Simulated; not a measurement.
Run report: CH4ClGa, molecular dynamics (part 1 of 3)

CH4ClGa, computed with RKS PBE-D4/def2-SVP.

It belongs to a series of runs on one base structure; here: dynamics from the start.

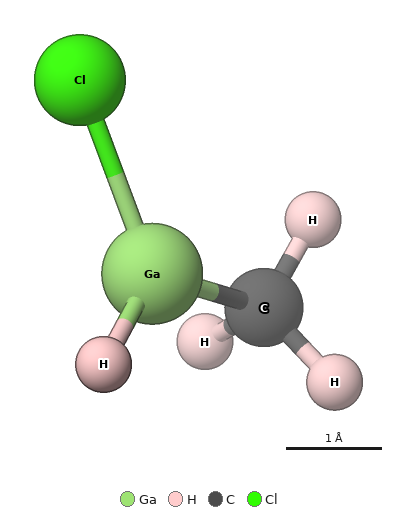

**Figure 1.** The structure as given in the input (ball-and-stick view, seen at a tilt). Sticks mark near contacts. Bond lengths as drawn: Cl–Ga 2.18 Å, C–Ga 1.96 Å, C–H 1.11 Å and Ga–H 1.57 Å.

Input:
```yaml
crystal:
  periodic: [false, false, false]
  atoms:
    - { symbol: Ga, position_ang: [0.052965, 0.006063, 0.053656] }
    - { symbol: H, position_ang: [-0.167205, -0.020939, 1.61111] }
    - { symbol: C, position_ang: [1.708182, 0.01603, -1.004293] }
    - { symbol: H, position_ang: [2.026757, -1.033635, -1.175585] }
    - { symbol: H, position_ang: [1.538589, 0.490091, -1.989835] }
    - { symbol: H, position_ang: [2.526282, 0.538353, -0.469806] }
    - { symbol: Cl, position_ang: [-1.80397, 0.003937, -1.091047] }
basis:
  gaussian: { orbitals: def2-SVP }
hamiltonian:
  xc: pbe
  dispersion: d4
md:
  timestep: 1.0
  n_steps: 150
  ensemble: nvt_langevin
  temperature: 500.0
  initial_velocities: maxwell_boltzmann
  seed: 665813
  friction: 0.001
```

Machine: 1 thread of Arm Neoverse V2, 24 GiB of memory available, shared host.

Launch command:
```bash
dft run input.yaml --threads 1 --pin off --max-ram 2048MiB --backend cpu --events-out ev --progress --plain --runs-dir out
```

Output:
```
Engine: dft, aarch64-unknown-linux-gnu
Functional definition: PBE
  parameter kappa = 0.804
  parameter beta = 0.06672455060314922
  exchange = pbe_x(kappa = kappa, mu = beta*pi^2/3)
  correlation = pbe_c(beta = beta)
940 factors; their error is unknown
mean field evaluation 1: about -65969.7699 eV, gradient 6.2e1 eV
mean field evaluation 2: about -65953.3763 eV, gradient 9.5e1 eV
mean field evaluation 4: about -65978.1351 eV, gradient 3.8e0 eV
mean field evaluation 8: about -65978.1836 eV, gradient 2.9e-1 eV
mean field evaluation 16: about -65978.1404 eV, gradient 8.8e-5 eV
mean field -65978.14040011 eV, -2424.6519381144 hartree, gradient 1.6e-5 eV, S^2 0.000000; 0 other end points of the search recorded, 0 dependent functions left out
the calculation of the forces begins
reference -65978.14043581 eV, -2424.6519394262 hartree; 29, 29 occupied and 55, 55 virtual orbitals, 940 factors
md step     0: t =     0.00 fs  T =   428.6 K  F+E_penalty+E_count = -65978.26593660 eV  E_kin = 0.387780 eV  (26 SCF iters)
these checks for a lower state are left out or cut short: starts, cluster_reference, orbital_swaps, neighbouring_geometries, increment
940 factors; their error is unknown
mean field -65978.10013973 eV, -2424.6504585727 hartree, gradient 1.5e-5 eV, S^2 0.000000; 0 other end points of the search recorded, 0 dependent functions left out
the calculation of the forces begins
reference -65978.10017538 eV, -2424.6504598826 hartree; 29, 29 occupied and 55, 55 virtual orbitals, 940 factors
md step     1: t =     1.00 fs  T =   369.7 K  F+E_penalty+E_count = -65978.22554644 eV  E_kin = 0.334547 eV  (27 SCF iters, 3 dispersion substeps)
[... from here on the SCF iterations and repeated set-up lines of each step are left out, up to the last step ...]
md step     2: t =     2.00 fs  T =   302.5 K  F+E_penalty+E_count = -65978.15095883 eV  E_kin = 0.273730 eV  (27 SCF iters, 3 dispersion substeps)
md step     3: t =     3.00 fs  T =   265.0 K  F+E_penalty+E_count = -65978.11163051 eV  E_kin = 0.239813 eV  (27 SCF iters, 3 dispersion substeps)
md step     4: t =     4.00 fs  T =   265.4 K  F+E_penalty+E_count = -65978.12052211 eV  E_kin = 0.240135 eV  (27 SCF iters, 3 dispersion substeps)
md step     5: t =     5.00 fs  T =   290.9 K  F+E_penalty+E_count = -65978.14136258 eV  E_kin = 0.263198 eV  (27 SCF iters, 3 dispersion substeps)
md step     6: t =     6.00 fs  T =   273.0 K  F+E_penalty+E_count = -65978.13073334 eV  E_kin = 0.246988 eV  (27 SCF iters, 3 dispersion substeps)
md step     7: t =     7.00 fs  T =   222.2 K  F+E_penalty+E_count = -65978.07429965 eV  E_kin = 0.201061 eV  (27 SCF iters, 3 dispersion substeps)
md step     8: t =     8.00 fs  T =   160.8 K  F+E_penalty+E_count = -65978.01930249 eV  E_kin = 0.145462 eV  (27 SCF iters, 3 dispersion substeps)
md step     9: t =     9.00 fs  T =   191.5 K  F+E_penalty+E_count = -65978.04089756 eV  E_kin = 0.173263 eV  (28 SCF iters, 3 dispersion substeps)
md step    10: t =    10.00 fs  T =   272.7 K  F+E_penalty+E_count = -65978.11867816 eV  E_kin = 0.246781 eV  (27 SCF iters, 3 dispersion substeps)
md step    11: t =    11.00 fs  T =   303.5 K  F+E_penalty+E_count = -65978.15906166 eV  E_kin = 0.274598 eV  (27 SCF iters, 3 dispersion substeps)
md step    12: t =    12.00 fs  T =   280.3 K  F+E_penalty+E_count = -65978.13203947 eV  E_kin = 0.253626 eV  (27 SCF iters, 3 dispersion substeps)
md step    13: t =    13.00 fs  T =   234.3 K  F+E_penalty+E_count = -65978.08482506 eV  E_kin = 0.211964 eV  (27 SCF iters, 3 dispersion substeps)
md step    14: t =    14.00 fs  T =   222.6 K  F+E_penalty+E_count = -65978.07860676 eV  E_kin = 0.201414 eV  (27 SCF iters, 3 dispersion substeps)
md step    15: t =    15.00 fs  T =   273.9 K  F+E_penalty+E_count = -65978.12016395 eV  E_kin = 0.247852 eV  (27 SCF iters, 3 dispersion substeps)
md step    16: t =    16.00 fs  T =   318.3 K  F+E_penalty+E_count = -65978.15929989 eV  E_kin = 0.288040 eV  (27 SCF iters, 3 dispersion substeps)
md step    17: t =    17.00 fs  T =   289.3 K  F+E_penalty+E_count = -65978.14437791 eV  E_kin = 0.261735 eV  (27 SCF iters, 3 dispersion substeps)
md step    18: t =    18.00 fs  T =   216.3 K  F+E_penalty+E_count = -65978.07332440 eV  E_kin = 0.195679 eV  (27 SCF iters, 3 dispersion substeps)
md step    19: t =    19.00 fs  T =   166.1 K  F+E_penalty+E_count = -65978.02286673 eV  E_kin = 0.150268 eV  (26 SCF iters, 3 dispersion substeps)
md step    20: t =    20.00 fs  T =   207.4 K  F+E_penalty+E_count = -65978.05939346 eV  E_kin = 0.187629 eV  (27 SCF iters, 3 dispersion substeps)
md step    21: t =    21.00 fs  T =   269.6 K  F+E_penalty+E_count = -65978.12036734 eV  E_kin = 0.243930 eV  (27 SCF iters, 3 dispersion substeps)
md step    22: t =    22.00 fs  T =   269.9 K  F+E_penalty+E_count = -65978.11609695 eV  E_kin = 0.244215 eV  (27 SCF iters, 3 dispersion substeps)
md step    23: t =    23.00 fs  T =   222.8 K  F+E_penalty+E_count = -65978.05991221 eV  E_kin = 0.201572 eV  (27 SCF iters, 3 dispersion substeps)
md step    24: t =    24.00 fs  T =   195.5 K  F+E_penalty+E_count = -65978.02916334 eV  E_kin = 0.176897 eV  (27 SCF iters, 3 dispersion substeps)
md step    25: t =    25.00 fs  T =   232.0 K  F+E_penalty+E_count = -65978.06330853 eV  E_kin = 0.209900 eV  (27 SCF iters, 3 dispersion substeps)
md step    26: t =    26.00 fs  T =   303.0 K  F+E_penalty+E_count = -65978.13111992 eV  E_kin = 0.274165 eV  (27 SCF iters, 3 dispersion substeps)
md step    27: t =    27.00 fs  T =   349.2 K  F+E_penalty+E_count = -65978.17539254 eV  E_kin = 0.315918 eV  (27 SCF iters, 3 dispersion substeps)
md step    28: t =    28.00 fs  T =   326.7 K  F+E_penalty+E_count = -65978.15892213 eV  E_kin = 0.295643 eV  (26 SCF iters, 3 dispersion substeps)
md step    29: t =    29.00 fs  T =   276.9 K  F+E_penalty+E_count = -65978.10364387 eV  E_kin = 0.250516 eV  (27 SCF iters, 3 dispersion substeps)
md step    30: t =    30.00 fs  T =   254.9 K  F+E_penalty+E_count = -65978.08082669 eV  E_kin = 0.230642 eV  (27 SCF iters, 3 dispersion substeps)
md step    31: t =    31.00 fs  T =   280.0 K  F+E_penalty+E_count = -65978.11681883 eV  E_kin = 0.253319 eV  (27 SCF iters, 3 dispersion substeps)
md step    32: t =    32.00 fs  T =   320.5 K  F+E_penalty+E_count = -65978.14859789 eV  E_kin = 0.290025 eV  (27 SCF iters, 3 dispersion substeps)
md step    33: t =    33.00 fs  T =   277.3 K  F+E_penalty+E_count = -65978.11707324 eV  E_kin = 0.250942 eV  (27 SCF iters, 3 dispersion substeps)
md step    34: t =    34.00 fs  T =   216.7 K  F+E_penalty+E_count = -65978.04702522 eV  E_kin = 0.196083 eV  (27 SCF iters, 3 dispersion substeps)
md step    35: t =    35.00 fs  T =   179.4 K  F+E_penalty+E_count = -65978.00638501 eV  E_kin = 0.162281 eV  (27 SCF iters, 3 dispersion substeps)
md step    36: t =    36.00 fs  T =   206.2 K  F+E_penalty+E_count = -65978.03184846 eV  E_kin = 0.186561 eV  (27 SCF iters, 3 dispersion substeps)
md step    37: t =    37.00 fs  T =   257.8 K  F+E_penalty+E_count = -65978.09092550 eV  E_kin = 0.233253 eV  (27 SCF iters, 3 dispersion substeps)
md step    38: t =    38.00 fs  T =   297.9 K  F+E_penalty+E_count = -65978.12353261 eV  E_kin = 0.269586 eV  (27 SCF iters, 3 dispersion substeps)
md step    39: t =    39.00 fs  T =   293.0 K  F+E_penalty+E_count = -65978.10194995 eV  E_kin = 0.265118 eV  (27 SCF iters, 3 dispersion substeps)
md step    40: t =    40.00 fs  T =   263.2 K  F+E_penalty+E_count = -65978.06273302 eV  E_kin = 0.238162 eV  (27 SCF iters, 3 dispersion substeps)
md step    41: t =    41.00 fs  T =   291.9 K  F+E_penalty+E_count = -65978.09401894 eV  E_kin = 0.264123 eV  (27 SCF iters, 3 dispersion substeps)
md step    42: t =    42.00 fs  T =   393.1 K  F+E_penalty+E_count = -65978.18851750 eV  E_kin = 0.355665 eV  (26 SCF iters, 3 dispersion substeps)
md step    43: t =    43.00 fs  T =   442.6 K  F+E_penalty+E_count = -65978.23830402 eV  E_kin = 0.400501 eV  (26 SCF iters, 3 dispersion substeps)
md step    44: t =    44.00 fs  T =   405.3 K  F+E_penalty+E_count = -65978.19746630 eV  E_kin = 0.366763 eV  (26 SCF iters, 3 dispersion substeps)
md step    45: t =    45.00 fs  T =   321.6 K  F+E_penalty+E_count = -65978.11925663 eV  E_kin = 0.291019 eV  (26 SCF iters, 3 dispersion substeps)
md step    46: t =    46.00 fs  T =   279.2 K  F+E_penalty+E_count = -65978.08353457 eV  E_kin = 0.252661 eV  (27 SCF iters, 3 dispersion substeps)
md step    47: t =    47.00 fs  T =   286.8 K  F+E_penalty+E_count = -65978.10800478 eV  E_kin = 0.259483 eV  (27 SCF iters, 3 dispersion substeps)
md step    48: t =    48.00 fs  T =   317.4 K  F+E_penalty+E_count = -65978.14231707 eV  E_kin = 0.287150 eV  (27 SCF iters, 3 dispersion substeps)
md step    49: t =    49.00 fs  T =   309.8 K  F+E_penalty+E_count = -65978.12824887 eV  E_kin = 0.280331 eV  (27 SCF iters, 3 dispersion substeps)
md step    50: t =    50.00 fs  T =   221.8 K  F+E_penalty+E_count = -65978.05557475 eV  E_kin = 0.200656 eV  (27 SCF iters, 3 dispersion substeps)
md step    51: t =    51.00 fs  T =   166.5 K  F+E_penalty+E_count = -65977.99640778 eV  E_kin = 0.150671 eV  (27 SCF iters, 3 dispersion substeps)
md step    52: t =    52.00 fs  T =   192.9 K  F+E_penalty+E_count = -65978.02609311 eV  E_kin = 0.174504 eV  (27 SCF iters, 3 dispersion substeps)
md step    53: t =    53.00 fs  T =   278.2 K  F+E_penalty+E_count = -65978.09990466 eV  E_kin = 0.251726 eV  (27 SCF iters, 3 dispersion substeps)
md step    54: t =    54.00 fs  T =   304.3 K  F+E_penalty+E_count = -65978.11539515 eV  E_kin = 0.275356 eV  (27 SCF iters, 3 dispersion substeps)
md step    55: t =    55.00 fs  T =   257.2 K  F+E_penalty+E_count = -65978.06400166 eV  E_kin = 0.232699 eV  (27 SCF iters, 3 dispersion substeps)
md step    56: t =    56.00 fs  T =   216.7 K  F+E_penalty+E_count = -65978.02481039 eV  E_kin = 0.196112 eV  (27 SCF iters, 3 dispersion substeps)
md step    57: t =    57.00 fs  T =   239.0 K  F+E_penalty+E_count = -65978.04467209 eV  E_kin = 0.216254 eV  (27 SCF iters, 3 dispersion substeps)
md step    58: t =    58.00 fs  T =   283.8 K  F+E_penalty+E_count = -65978.09093371 eV  E_kin = 0.256812 eV  (27 SCF iters, 3 dispersion substeps)
md step    59: t =    59.00 fs  T =   298.0 K  F+E_penalty+E_count = -65978.10704759 eV  E_kin = 0.269601 eV  (27 SCF iters, 3 dispersion substeps)
md step    60: t =    60.00 fs  T =   259.1 K  F+E_penalty+E_count = -65978.07145354 eV  E_kin = 0.234468 eV  (27 SCF iters, 3 dispersion substeps)
md step    61: t =    61.00 fs  T =   190.3 K  F+E_penalty+E_count = -65978.00811044 eV  E_kin = 0.172143 eV  (27 SCF iters, 3 dispersion substeps)
md step    62: t =    62.00 fs  T =   164.4 K  F+E_penalty+E_count = -65977.98114063 eV  E_kin = 0.148712 eV  (28 SCF iters, 3 dispersion substeps)
md step    63: t =    63.00 fs  T =   204.9 K  F+E_penalty+E_count = -65978.02054445 eV  E_kin = 0.185405 eV  (27 SCF iters, 3 dispersion substeps)
md step    64: t =    64.00 fs  T =   241.4 K  F+E_penalty+E_count = -65978.06162795 eV  E_kin = 0.218380 eV  (27 SCF iters, 3 dispersion substeps)
md step    65: t =    65.00 fs  T =   224.6 K  F+E_penalty+E_count = -65978.04524957 eV  E_kin = 0.203182 eV  (27 SCF iters, 3 dispersion substeps)
md step    66: t =    66.00 fs  T =   181.4 K  F+E_penalty+E_count = -65978.00028582 eV  E_kin = 0.164154 eV  (27 SCF iters, 3 dispersion substeps)
md step    67: t =    67.00 fs  T =   170.5 K  F+E_penalty+E_count = -65977.99877343 eV  E_kin = 0.154274 eV  (27 SCF iters, 3 dispersion substeps)
md step    68: t =    68.00 fs  T =   230.6 K  F+E_penalty+E_count = -65978.05594426 eV  E_kin = 0.208685 eV  (27 SCF iters, 3 dispersion substeps)
md step    69: t =    69.00 fs  T =   307.1 K  F+E_penalty+E_count = -65978.11714031 eV  E_kin = 0.277848 eV  (27 SCF iters, 3 dispersion substeps)
md step    70: t =    70.00 fs  T =   308.9 K  F+E_penalty+E_count = -65978.13185851 eV  E_kin = 0.279470 eV  (27 SCF iters, 3 dispersion substeps)
md step    71: t =    71.00 fs  T =   273.7 K  F+E_penalty+E_count = -65978.09346349 eV  E_kin = 0.247614 eV  (27 SCF iters, 3 dispersion substeps)
md step    72: t =    72.00 fs  T =   227.3 K  F+E_penalty+E_count = -65978.04437062 eV  E_kin = 0.205626 eV  (28 SCF iters, 3 dispersion substeps)
md step    73: t =    73.00 fs  T =   241.1 K  F+E_penalty+E_count = -65978.05752126 eV  E_kin = 0.218137 eV  (27 SCF iters, 3 dispersion substeps)
md step    74: t =    74.00 fs  T =   314.4 K  F+E_penalty+E_count = -65978.13191020 eV  E_kin = 0.284490 eV  (28 SCF iters, 3 dispersion substeps)
md step    75: t =    75.00 fs  T =   350.6 K  F+E_penalty+E_count = -65978.16708571 eV  E_kin = 0.317233 eV  (26 SCF iters, 3 dispersion substeps)
md step    76: t =    76.00 fs  T =   294.6 K  F+E_penalty+E_count = -65978.10854669 eV  E_kin = 0.266596 eV  (27 SCF iters, 3 dispersion substeps)
md step    77: t =    77.00 fs  T =   203.6 K  F+E_penalty+E_count = -65978.01808427 eV  E_kin = 0.184223 eV  (27 SCF iters, 3 dispersion substeps)
md step    78: t =    78.00 fs  T =   172.6 K  F+E_penalty+E_count = -65977.99044442 eV  E_kin = 0.156130 eV  (27 SCF iters, 3 dispersion substeps)
md step    79: t =    79.00 fs  T =   228.1 K  F+E_penalty+E_count = -65978.03837293 eV  E_kin = 0.206348 eV  (27 SCF iters, 3 dispersion substeps)
md step    80: t =    80.00 fs  T =   285.6 K  F+E_penalty+E_count = -65978.09475391 eV  E_kin = 0.258427 eV  (26 SCF iters, 3 dispersion substeps)
md step    81: t =    81.00 fs  T =   291.8 K  F+E_penalty+E_count = -65978.09536721 eV  E_kin = 0.264027 eV  (27 SCF iters, 3 dispersion substeps)
md step    82: t =    82.00 fs  T =   241.2 K  F+E_penalty+E_count = -65978.03616191 eV  E_kin = 0.218262 eV  (27 SCF iters, 3 dispersion substeps)
md step    83: t =    83.00 fs  T =   201.4 K  F+E_penalty+E_count = -65977.99873632 eV  E_kin = 0.182273 eV  (27 SCF iters, 3 dispersion substeps)
md step    84: t =    84.00 fs  T =   275.5 K  F+E_penalty+E_count = -65978.06156506 eV  E_kin = 0.249274 eV  (27 SCF iters, 3 dispersion substeps)
md step    85: t =    85.00 fs  T =   378.1 K  F+E_penalty+E_count = -65978.16146640 eV  E_kin = 0.342131 eV  (27 SCF iters, 3 dispersion substeps)
md step    86: t =    86.00 fs  T =   393.4 K  F+E_penalty+E_count = -65978.18228818 eV  E_kin = 0.355929 eV  (27 SCF iters, 3 dispersion substeps)
md step    87: t =    87.00 fs  T =   334.6 K  F+E_penalty+E_count = -65978.12218991 eV  E_kin = 0.302738 eV  (27 SCF iters, 3 dispersion substeps)
md step    88: t =    88.00 fs  T =   285.5 K  F+E_penalty+E_count = -65978.07388034 eV  E_kin = 0.258320 eV  (27 SCF iters, 3 dispersion substeps)
md step    89: t =    89.00 fs  T =   296.3 K  F+E_penalty+E_count = -65978.08914808 eV  E_kin = 0.268075 eV  (27 SCF iters, 3 dispersion substeps)
md step    90: t =    90.00 fs  T =   335.5 K  F+E_penalty+E_count = -65978.13182254 eV  E_kin = 0.303598 eV  (27 SCF iters, 3 dispersion substeps)
md step    91: t =    91.00 fs  T =   343.9 K  F+E_penalty+E_count = -65978.13830517 eV  E_kin = 0.311142 eV  (27 SCF iters, 3 dispersion substeps)
md step    92: t =    92.00 fs  T =   284.6 K  F+E_penalty+E_count = -65978.08562040 eV  E_kin = 0.257487 eV  (27 SCF iters, 3 dispersion substeps)
md step    93: t =    93.00 fs  T =   201.6 K  F+E_penalty+E_count = -65978.01366859 eV  E_kin = 0.182378 eV  (27 SCF iters, 3 dispersion substeps)
```

Cost: the PBE-D4/def2-SVP dynamics run behind this (7 atoms in its input) needed 5.2 min (wall time) on one thread of Arm Neoverse V2. The machine was shared, so the time is rough. The program was a development build.
